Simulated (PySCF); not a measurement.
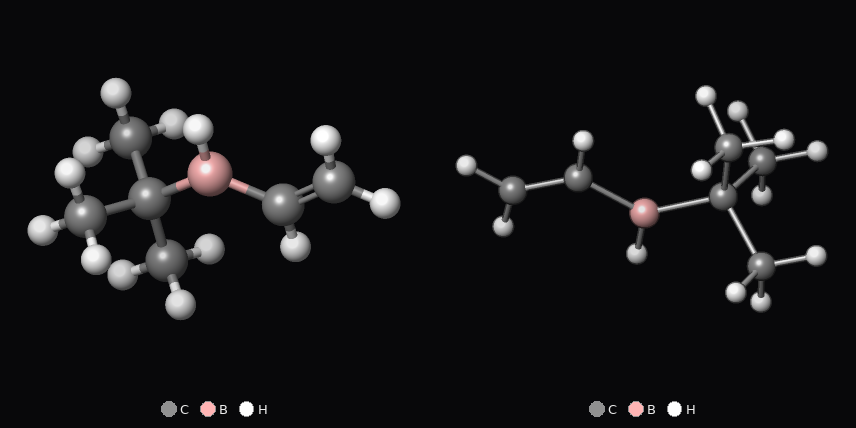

The same structure drawn twice, from different directions.

The geometry was computed by an optimisation with GFN2-xTB. No frequency run is at hand to confirm it as a minimum.

Describe the molecule.

The molecule is C6H13B. As SMILES it reads `C=CBC(C)(C)C`. It has no ring. Among its groups: alkene, B–H bond. Coordination: 2 C trigonal planar; 1 B trigonal planar; 4 C tetrahedral.

The parts below concern this one geometry. Atoms keep their numbers from picture to picture.

### Shape

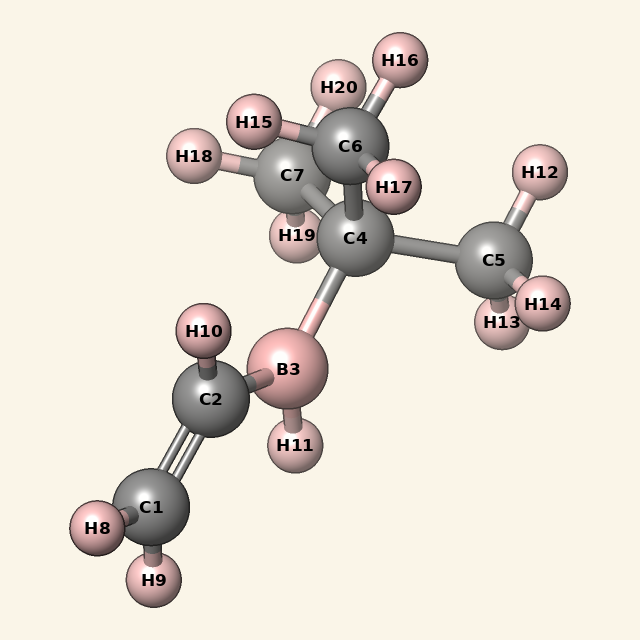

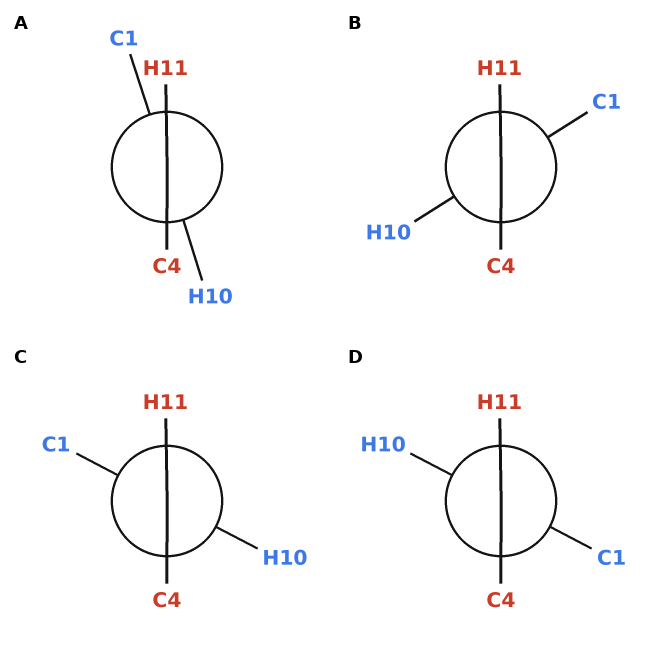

Distant atoms are faded towards the background colour. Bonds that would overlap in a projection are set slightly apart. No frequency run is at hand to confirm it as a minimum.

**Which Newman projection shows the view along B3–C2, with B3 in front?**

A. The torsion angle C4–B3–C2–C1 is 178°, antiperiplanar (anti).

### Dipole moment

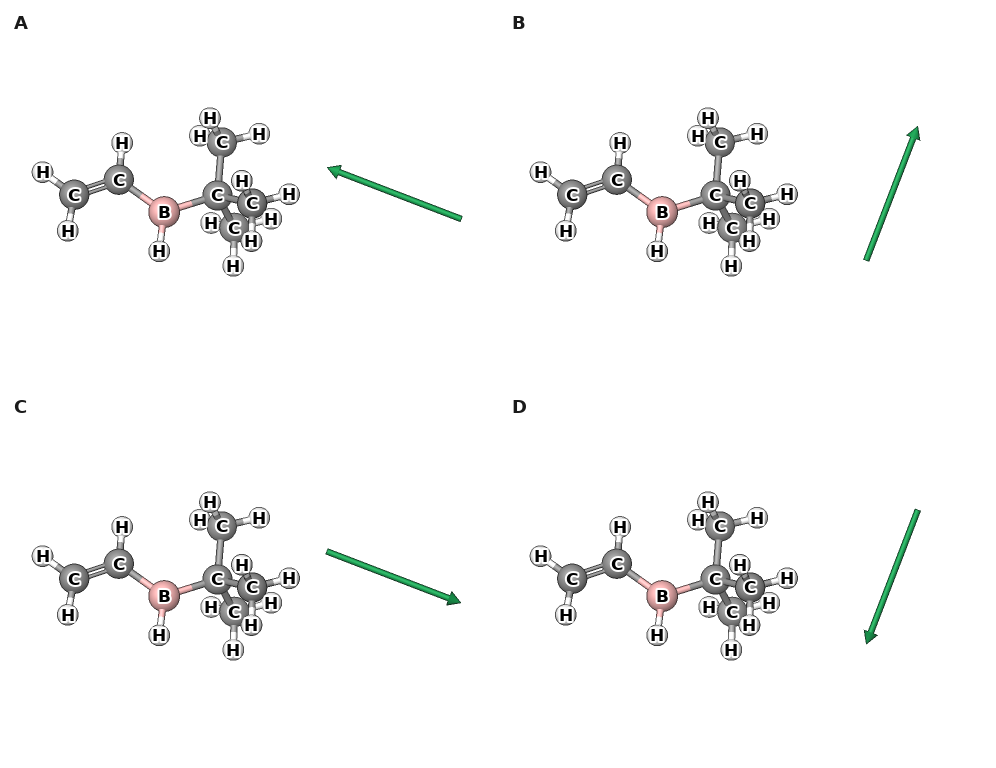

The same molecule four times, each with an arrow. No frequency run is at hand to confirm it as a minimum. Method: CAM-B3LYP/def2-SVPD, gas phase (PySCF 2.14.0).

**Which arrow points along the dipole moment, from the negative to the positive end?**

A. The dipole moment is 0.79 D.

### Excitation

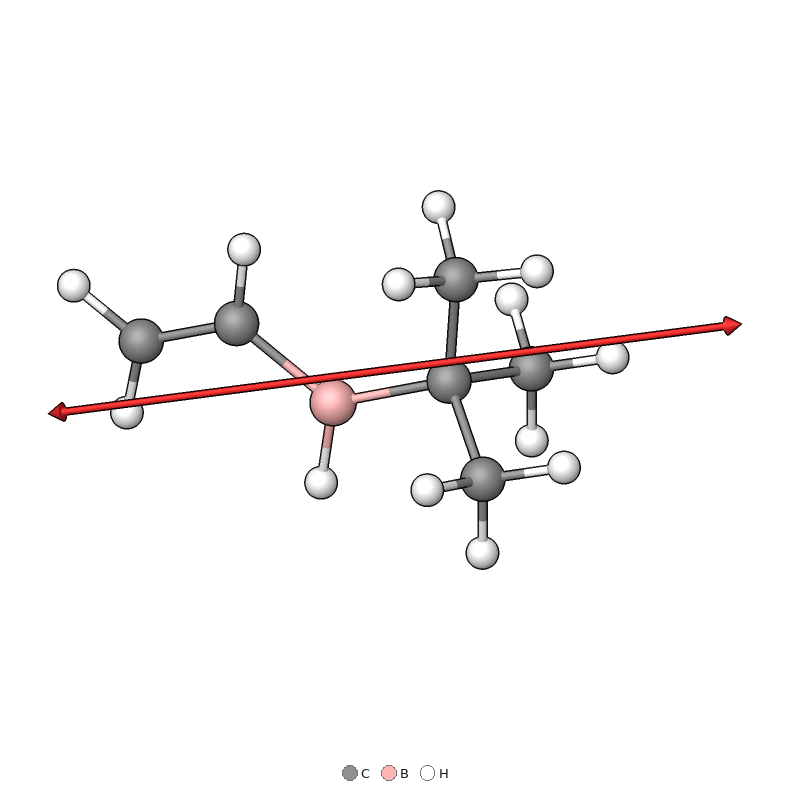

The double arrow shows the direction of the transition dipole to excited singlet state 7 (its length means nothing). No frequency run is at hand to confirm it as a minimum. Level of theory: TDDFT CAM-B3LYP/def2-SVPD, vertical, gas phase, core orbitals frozen in the response (PySCF 2.14.0).

**Where does the transition lie, and how strong is it?**

7.98 eV (155 nm), oscillator strength 0.041, mainly HOMO → LUMO+1 (weight 0.92); transition dipole 1.16 D.

### Polarisability

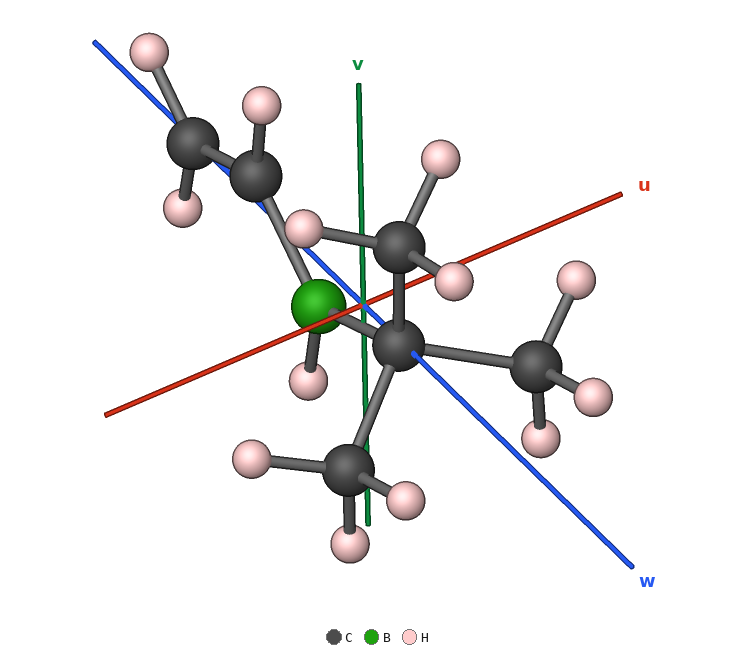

The lines u, v and w are the principal axes of the static dipole polarisability. No frequency run is at hand to confirm it as a minimum. Computed with CAM-B3LYP/def2-SVPD (PySCF 2.14.0).

**Along which axis is the molecule most polarisable, and along which least?**

Most along w, least along u.

**Give the three principal values.**

u 74.5, v 81.9, w 109.8 bohr³; mean 88.7, anisotropy 32.2 bohr³.

The geometry is semi-empirical. Around B such bond lengths and angles can be off by a tenth of an ångström or more and by several degrees, and values that hang on the shape move with them.

The TDDFT CAM-B3LYP/def2-SVPD run behind this (20 atoms in its input) took 45 s of wall time on one thread (processor not recorded).
